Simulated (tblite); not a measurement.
# Dissociation calculation of CH5AlBrO (charge −1)

CH5AlBrO, charge −1, SMILES C[O][AlH2-][Br], computed with GFN2-xTB, R-SCC (tblite 0.8.0).

The geometry comes from this level: GFN2-xTB.

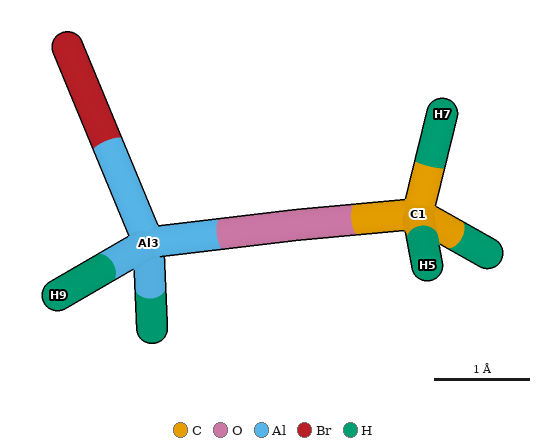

Fig. 1: The structure (stick view, seen at a tilt; atoms are numbered from 1 in the order of the input). Sticks mark near contacts. Bond lengths as drawn: Al–Br 2.32 Å, Al–H 1.59 Å, Al–O 1.69 Å, C–H 1.10 Å and C–O 1.37 Å.

**Input file (run.py)**
```python
import json
import numpy as np
from tblite.interface import Calculator
from tblite.interface import symbols_to_numbers

symbols = list(map(str, np.loadtxt("input.xyz", skiprows=2, usecols=0, dtype=str, ndmin=1)))
numbers = np.array(symbols_to_numbers(symbols))
positions = np.loadtxt("input.xyz", skiprows=2, usecols=(1, 2, 3), ndmin=2) / 0.529177210903

def run(atoms, charge, uhf):
    calculator = Calculator("GFN2-xTB", numbers[atoms], positions[atoms], charge=charge, uhf=uhf)
    calculator.set("verbosity", 0)
    return calculator.singlepoint()

wfn = run(list(range(len(numbers))), -1, 0)
a, b = [0, 1, 2, 4, 5, 6, 7, 8], [3]  # atoms on either side of the bond
channels = [[-1, 1, 0, 1], [0, 0, -1, 0], [1, 1, -2, 1]]  # charge and unpaired electrons of a, then of b
print(f"whole molecule: E = {wfn.get('energy'):.8f} Eh")
print("fragment a:", " ".join(symbols[i] for i in a), "  fragment b:", " ".join(symbols[i] for i in b))
de = []
for qa, na, qb, nb in channels:
    ea, eb = run(a, qa, na).get("energy"), run(b, qb, nb).get("energy")
    de.append(float(ea + eb - wfn.get("energy")))
    print(f"a({qa:+d}, {na}) + b({qb:+d}, {nb}): E(a) = {ea:.6f}, E(b) = {eb:.6f} Eh, snapping energy {de[-1] * 627.5095:.3f} kcal/mol")
out = {k: np.asarray(wfn.get(k)).tolist() for k in ("energy", "gradient", "charges", "dipole", "orbital-energies", "orbital-occupations")}
out.update(symbols=symbols, positions=(positions * 0.529177210903).tolist(), snap=de)
json.dump(out, open("results.json", "w"))
```

**File input.xyz**
```
9

C      0.812580     1.135440    -0.761430
O      0.159360     0.145080    -0.073980
Al    -0.606950    -1.084430     0.788290
Br    -2.825710    -1.239340     0.143840
H      1.383990     1.777040    -0.075780
H      1.516640     0.707710    -1.488710
H      0.101880     1.771370    -1.309400
H      0.064050    -2.480810     0.440630
H     -0.605830    -0.732070     2.336530
```

Machine: 1 thread of Intel Xeon @ 2.50GHz (Skylake/Cascade Lake), 189 GiB of memory available, shared host.

Run as:
```bash
python run.py
```

**Log**
```
whole molecule: E = -14.31304855 Eh
fragment a: C O Al H H H H H   fragment b: Br
a(-1, 1) + b(+0, 1): E(a) = -9.999454, E(b) = -4.048339 Eh, snapping energy 166.450 kcal/mol
a(+0, 0) + b(-1, 0): E(a) = -9.865824, E(b) = -4.332231 Eh, snapping energy 72.159 kcal/mol
a(+1, 1) + b(-2, 1): E(a) = -9.345111, E(b) = -3.779333 Eh, snapping energy 745.861 kcal/mol
```

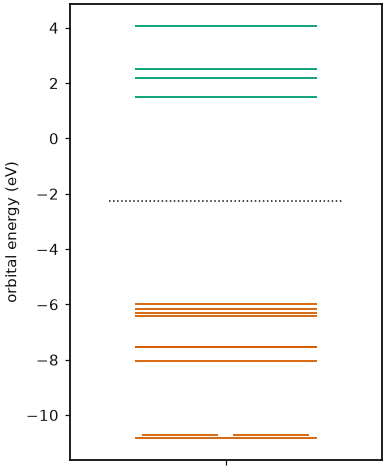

Fig. 2: Orbital energies near the frontier; the dotted line parts filled from empty levels, and levels within 0.02 eV of each other stand side by side. Highest filled −5.99 eV, lowest empty 1.50 eV, 7.49 eV apart.

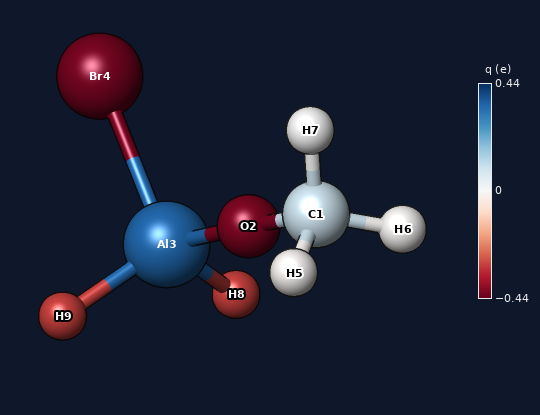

Fig. 3: Mulliken charges, as the colour of each atom (ball-and-stick view, seen at a tilt; atoms are numbered from 1 in the order of the input). By element: C +0.09, O −0.41, Al +0.34, Br −0.42 and H −0.30 to 0.00 e.

**Results in brief**

```json
{"quantity": "outcome", "value": "converged"}
{"quantity": "total energy", "value": "−14.313049 hartree"}
{"quantity": "basis functions", "value": "31"}
{"quantity": "largest force", "value": "0.019 eV/Å"}
{"quantity": "HOMO", "value": "−5.99 eV"}
{"quantity": "LUMO", "value": "1.50 eV"}
{"quantity": "peak memory", "value": "0.068 GiB"}
```

Timing: the tblite run behind this (9 atoms in its input) took 0.45 s on one thread of Intel Xeon at 2.5 GHz (Skylake/Cascade Lake). The machine was shared, so the time is rough.
